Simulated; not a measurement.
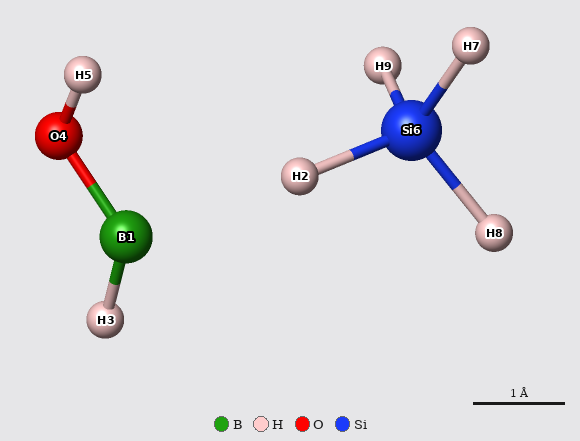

Starting structure of BSiH$_{6}$O (multiplicity 2). The picture is a ball-and-stick view, seen at a tilt.

The run was meant to prepare an end point of a later path (reaction) calculation, from a guessed geometry; whether the relaxed structure still is that end point isn't judged here.

The calculation used an electronic-structure code, UKS B3LYP-D4/6-31G*.

The input:
```yaml
crystal:
  periodic: [false, false, false]
  atoms:
    - { symbol: B, position_ang: [0.056246, -0.416109, -0.51959] }
    - { symbol: H, position_ang: [0.098448, -0.047981, 1.842915] }
    - { symbol: H, position_ang: [0.955953, 0.356543, -0.709906] }
    - { symbol: O, position_ang: [-1.206821, -0.055914, -0.807733] }
    - { symbol: H, position_ang: [-1.856096, -0.750397, -0.620869] }
    - { symbol: Si, position_ang: [0.028067, 0.006212, 3.310472] }
    - { symbol: H, position_ang: [-0.799172, -1.128888, 3.79687] }
    - { symbol: H, position_ang: [1.39671, -0.096873, 3.877638] }
    - { symbol: H, position_ang: [-0.594735, 1.286708, 3.735901] }
magnetization:
  spin_polarized: true
  initial_magnetization: 1
basis:
  gaussian: { orbitals: "6-31G*" }
hamiltonian:
  xc: b3lyp
  dispersion: d4
relax:
  f_tol: 0.03
  max_steps: 50
output:
  orbitals: {}
```

Run as
```bash
dft run input.yaml --threads 1 --pin off --max-ram 2048MiB --backend cpu --events-out ev --progress --plain --runs-dir out
```

**What does the optimiser find from here?**

The energy falls by 1.79 kcal/mol in 25 accepted moves (29 points after the start). The largest force component goes from 0.3 to 0.0058 eV/Å. The line search rejected the trial steps at points 4, 16, 23, 24 of the run, counted from 0. H2 moves most after the best rigid fit: 1.25 Å. Largest moves by element: H 1.25 Å, O 0.98 Å, B 0.68 Å, Si 0.20 Å. Some distances before and after: H2–Si6 1.470 → 1.483 Å. The run took 79 s on 1 thread of Arm Neoverse V2, on a shared host, peak memory 0.15 GiB.

Final geometry:

```xyz
9

B    -0.3138   -0.1390   -1.0185
H     1.2346   -0.3655    2.2415
H     0.6509    0.5672   -1.1325
O    -0.9866   -0.1667    0.1448
H    -1.7441   -0.7720    0.1513
Si    0.0930   -0.0638    3.1394
H    -0.9665   -1.0953    2.9826
H     0.5702   -0.0934    4.5495
H    -0.4590    1.2819    2.8477
```

The end point in the same view:

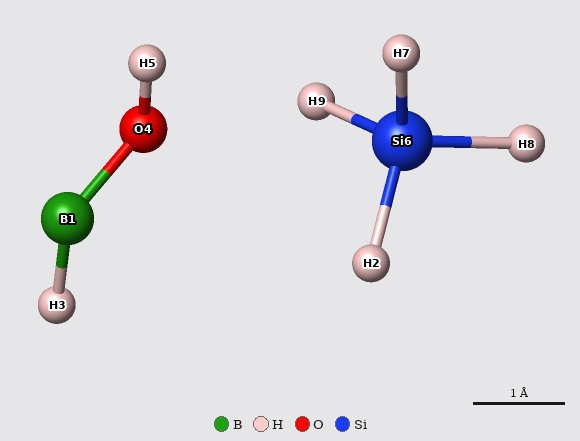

Limits of the set-up: the start holds two separate molecules, 2.4 Å apart at their closest, whose relative position is a soft coordinate.
